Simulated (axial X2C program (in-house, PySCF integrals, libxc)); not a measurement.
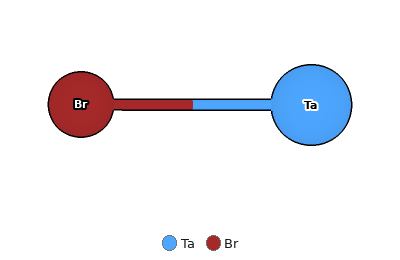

*The molecule at the reference distance of 2.430 Å.*

**TaBr: relativistic diatomic calculation**

System: TaBr, single determinant with Ω = 2 (not the lowest found).
Method: PBE0, two-component X2C with atomic mean-field Coulomb and Gaunt terms, Ta dyall-cv3z, Br dyall-cv3z (cores contracted) (axial X2C program (in-house, PySCF integrals, libxc)).

## Input file
```
{"zs": [73, 35], "q": 0, "bas": ["dyall-cv3z", "dyall-cv3z"], "levels": ["PBE0", "HF", "M06"], "cc": true, "r0": 2.6, "thr": -2.0, "nmax": 110, "npts": 10, "nst": 2, "ntry": 8}
```

The line is the task of a batch: nuclear charges, charge, bases, the levels to run, a first guess of the distance and further settings. This report covers PBE0 with spin-orbit coupling. The log is that of the reference distance 2.43 Å, started from orbitals converged before.

The run was one of a batch that the task file lists, launched with:
```bash
python <driver script> task.json out
```

## The program's output
```
two-component X2C + atomic mean field  PBE0
basis functions 287  fitting functions 1481  grid points 5802
iter        total energy     max residual
   1     -18208.683371244     7.87e-06
   2     -18208.683371252     8.67e-06
   3     -18208.683371256     5.04e-06
   4     -18208.683371260     3.78e-06
   5     -18208.683371266     1.64e-06
   6     -18208.683371268     8.69e-07
converged
one-electron -26130.04644575  Coulomb 7792.43796362  exact exchange -101.62424614  xc functional -311.50876272  nuclear repulsion 556.39826086  atomic mean-field constant -14.34014114
```

## The points of the curve

| R (Å) | E (hartree) | dipole (D; origin at the first atom, positive when the second is positive) | highest filled (eV) | lowest empty (eV) |
| --- | --- | --- | --- | --- |
| 2.114 | −18208.652654 | −0.67 | −4.94 | −2.47 |
| 2.211 | −18208.672392 | −0.96 | −5.11 | −2.65 |
| 2.284 | −18208.680082 | −1.20 | −5.21 | −2.79 |
| 2.357 | −18208.683365 | −1.46 | −5.30 | −2.93 |
| 2.430 | −18208.683371 | −1.74 | −5.39 | −3.08 |
| 2.515 | −18208.680405 | −2.08 | −5.49 | −3.24 |
| 2.600 | −18208.675220 | −2.43 | −5.60 | −3.40 |
| 2.709 | −18208.666511 | −2.91 | −5.74 | −3.60 |
| 2.843 | −18208.654249 | −3.51 | −5.90 | −3.81 |

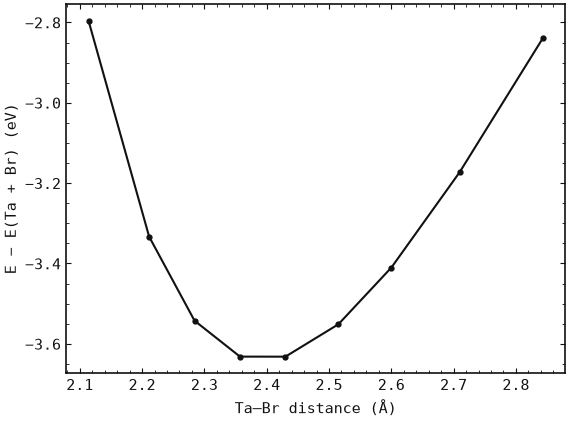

*Energy at 9 bond lengths, for one set of occupations held fixed; the line joins the points.*

A polynomial of degree 6 through 9 points gives rₑ = 2.393 Å, ωₑ = 266.1 cm⁻¹, ωₑxₑ = 0.58 cm⁻¹ and Bₑ = 0.05358 cm⁻¹. The minimum lies 3.64 eV below Ta + Br, each computed as one determinant at the same level.

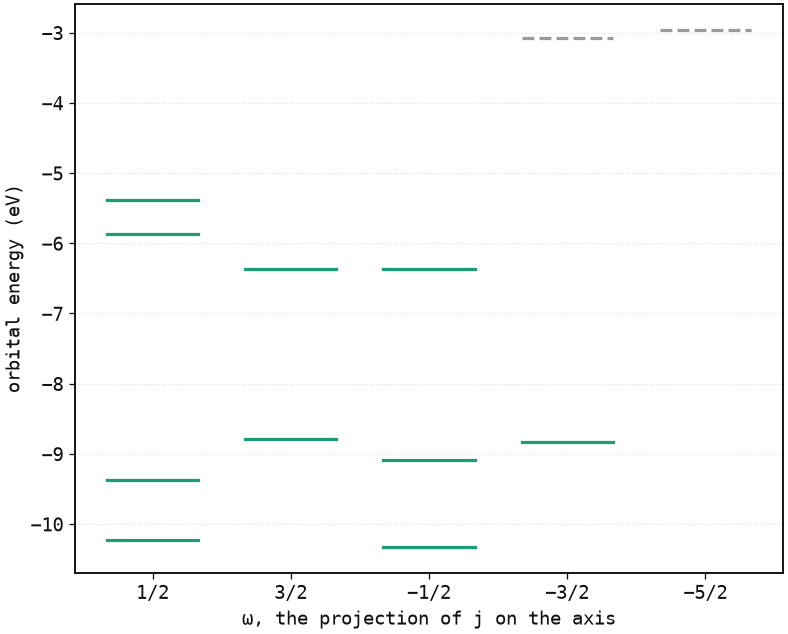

*Orbital energies near the frontier at 2.43 Å, filled (solid) and empty (dashed).*

The highest filled spinor (1/2; 67 % Ta s, 20 % Ta d) lies at −5.39 eV, the lowest empty one (−3/2; 82 % Ta d, 7 % Br p) at −3.08 eV.

## Key numbers

- outcome: converged
- bond length rₑ: 2.393 Å
- ωₑ: 266.1 cm⁻¹
- energy at the minimum: −18208.68372 hartree
- depth below the fragments: 3.64 eV
- hardware: 1 thread of Arm Neoverse V1, 24 GiB of memory available, shared host
- wall time: 23 s
- peak memory: 2 GiB

## Notes

Limits: 9 of the 10 points asked for were kept.
